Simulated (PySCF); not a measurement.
## H₂: geometry relaxation

H₂, computed with RKS PBE0-D4/def2-TZVP, density fitting (PySCF 2.14.0).

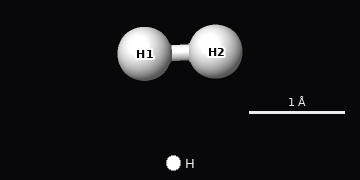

**Figure 1.** The input geometry (ball-and-stick view, seen at a tilt; atoms are numbered from 1 in the order of the input).

## Input file
```python
import json, numpy as np
from pyscf import gto, scf, dft, mp, cc
EV, BOHR = 27.211386245988, 0.529177210903
mol = gto.M(atom="""
H 1.874654 -1.951838 1.404752
H 1.665553 -1.298986 1.101756
""", basis="def2-tzvp", charge=0, spin=0, max_memory=8670, verbose=0)
def mean_field(mol, dm=None):
    mf = dft.RKS(mol, xc="pbe0").density_fit()
    mf.conv_tol = 1e-9; mf.grids.level = 4
    mf.kernel(dm0=dm)
    if not mf.converged: mf = mf.newton().run(mf.mo_coeff, mf.mo_occ)
    assert mf.converged
    return mf
def d4(mol):
    from pyscf.dispersion.dftd4 import DFTD4Dispersion
    real = gto.M(atom=[(mol.atom_pure_symbol(i), mol.atom_coord(i)) for i in range(2)], unit='B', charge=mol.charge, spin=None, basis='def2-svp', verbose=0)
    r = DFTD4Dispersion(real, xc="pbe0", atm=True).get_dispersion(grad=True); return r["energy"], r["gradient"]
def energy_and_gradient(mol, dm=None):
    mf = mean_field(mol, dm); e, g = d4(mol)
    return mf, (mf.e_tot + e) * EV, (mf.nuc_grad_method().kernel()[:2] + g) * EV / BOHR
out = {}
# rational-function steps on a BFGS-updated Hessian; the first Hessian (eV/A^2) comes from GFN2-xTB
H = np.load("h0.npy"); x = mol.atom_coords(unit="A").ravel(); dm = old = None; trust = 0.2; steps = []
for it in range(90):
    mol.set_geom_(x.reshape(-1, 3), unit="A"); mf, e, g = energy_and_gradient(mol, dm); g = g.ravel(); dm = mf.make_rdm1()
    print(f"relax step {it + 1}: E = {e:.6f} eV, largest force component {abs(g).max():.4f} eV/A", flush=True); steps.append([e, x.reshape(-1, 3).tolist(), (-g).reshape(-1, 3).tolist()])
    if abs(g).max() < 0.008: out['converged'] = True; break
    if old is not None:
        s, z = x - old[0], g - old[1]
        if s @ z > 1e-8: H = H + np.outer(z, z) / (s @ z) - np.outer(H @ s, H @ s) / (s @ H @ s)
        trust = max(0.03, trust / 2) if e > old[2] + 1e-4 else min(0.35, trust * 1.3)
    w, V = np.linalg.eigh(H); w = np.maximum(abs(w), 0.08); f = V.T @ g; M = np.diag(np.append(w, 0.0)); M[-1, :-1] = M[:-1, -1] = f
    dx = V @ (-f / (w - np.linalg.eigvalsh(M)[0])); big = np.linalg.norm(dx.reshape(-1, 3), axis=1).max(); dx *= min(1, trust / big)
    old = (x, g, e); x = x + dx
out.update(energy=e, forces=steps[-1][2], positions=steps[-1][1], steps=steps)
out['s2'] = mf.spin_square()[0]; out['nelec'] = mol.nelec
print(f"Total energy {out['energy']:.6f} eV, <S^2> {out['s2']:.4f}")
json.dump(out, open("out.json", "w"), default=float)
```

Run on 4 threads of Arm Neoverse V2, 23 GiB of memory available, shared host.

Launched with:
```bash
OMP_NUM_THREADS=4 python run.py
```

## Log
```
relax step 1: E = -31.790585 eV, largest force component 0.1076 eV/A
relax step 2: E = -31.790796 eV, largest force component 0.0149 eV/A
relax step 3: E = -31.790800 eV, largest force component 0.0002 eV/A
```

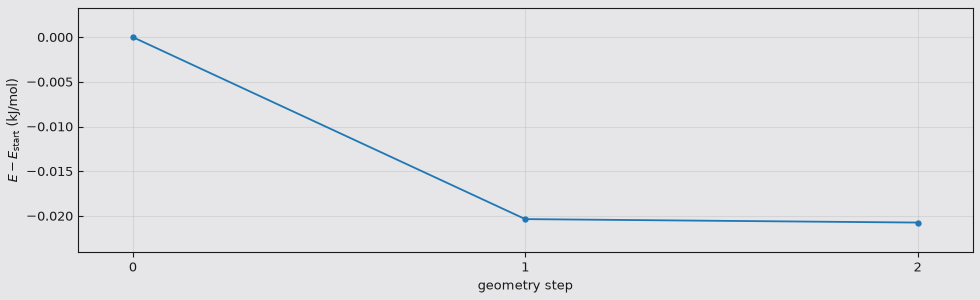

**Figure 2.** Progress of the relaxation, step by step (the first geometry is step 0 here and step 1 in the log). After 2 geometry steps the energy has fallen by 0.02 kJ/mol. Largest force component: 0.11 eV/Å at the start, 0.00016 eV/Å at the end. The atoms keep their places after the best rigid fit (all moves are under 0.005 Å).

```
Total energy -31.790800 eV, <S^2> 0.0000
```

## Trajectory as extended XYZ (Å, eV, eV/Å), 3 frames, from step=1 to step=3
```
2
Properties=species:S:1:pos:R:3:forces:R:3 step=1 energy=-31.79059
H     1.8747   -1.9518    1.4048   -0.0345   0.1076  -0.0499
H     1.6656   -1.2990    1.1018    0.0345  -0.1076   0.0499
2
Properties=species:S:1:pos:R:3:forces:R:3 step=2 energy=-31.79080
H     1.8741   -1.9501    1.4040    0.0048  -0.0149   0.0069
H     1.6661   -1.3007    1.1026   -0.0048   0.0149  -0.0069
2
Properties=species:S:1:pos:R:3:forces:R:3 step=3 energy=-31.79080
H     1.8742   -1.9503    1.4041   -0.0001   0.0002  -0.0001
H     1.6660   -1.3005    1.1025    0.0001  -0.0002   0.0001
```

## Summary

| quantity | value |
| --- | --- |
| outcome | converged |
| total energy | −31.7908 eV |
| largest force (length of the vector) at the end | under 0.001 eV/Å |
| wall time | 0.9 s (CPU time 1.2 s) |
| peak memory | 0.17 GiB |
